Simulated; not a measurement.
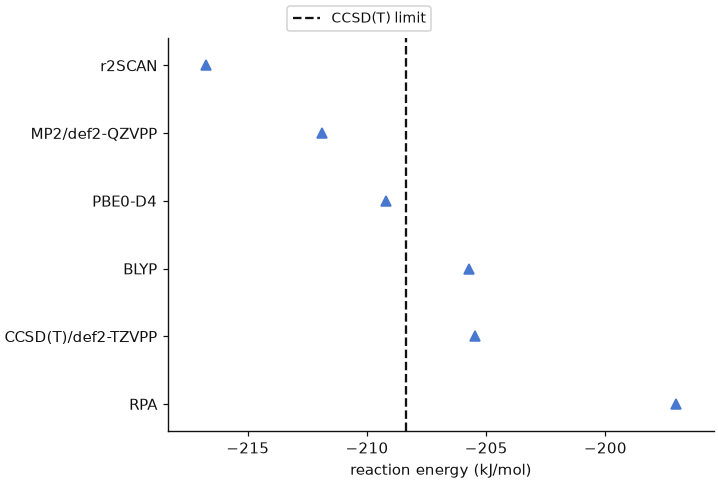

Electronic reaction energy of CH₃BrMg ([CH3][Mg][Br]) + HCl (Cl) → MgBrCl ([Cl][Mg][Br]) + CH₄ (C) (SMILES in brackets) at several levels (functionals in def2-TZVPP unless a basis is named), isolated molecules at PBE0-D4 triple-zeta geometries, minima by their frequencies, no zero-point or thermal terms. The line is frozen-core CCSD(T) at the basis limit (MP2 extrapolated from triple and quadruple zeta, plus CCSD(T) less MP2 in a smaller set). RPA holds a correlation term that converges slowly with the basis, so part of the distance to the limit is basis error. No dispersion term is added to r2SCAN and BLYP. The distance of MP2/def2-QZVPP and CCSD(T)/def2-TZVPP to the limit includes basis error.

Q: What do zero-point energy and temperature add?

A: Zero-point change 12.5 kJ/mol; at 298.15 K and 1 bar the CCSD(T) limit plus thermal terms gives an enthalpy of reaction of −196.6 and a free energy of −192.8 kJ/mol (harmonic PBE0-D4 modes, ideal gas).

Q: Give the values.

A:
```csv
level,kJ/mol,less CCSD(T) limit
r2SCAN,−216.8,−8.4
MP2/def2-QZVPP,−211.9,−3.5
PBE0-D4,−209.2,−0.8
BLYP,−205.7,2.7
CCSD(T)/def2-TZVPP,−205.5,2.9
RPA,−197.0,11.3
CCSD(T) limit,−208.4,0.0
```

Known limits of this run: no scalar relativity up to krypton; outer-core shells are correlated without core-valence functions, which makes the correlated values less sure.
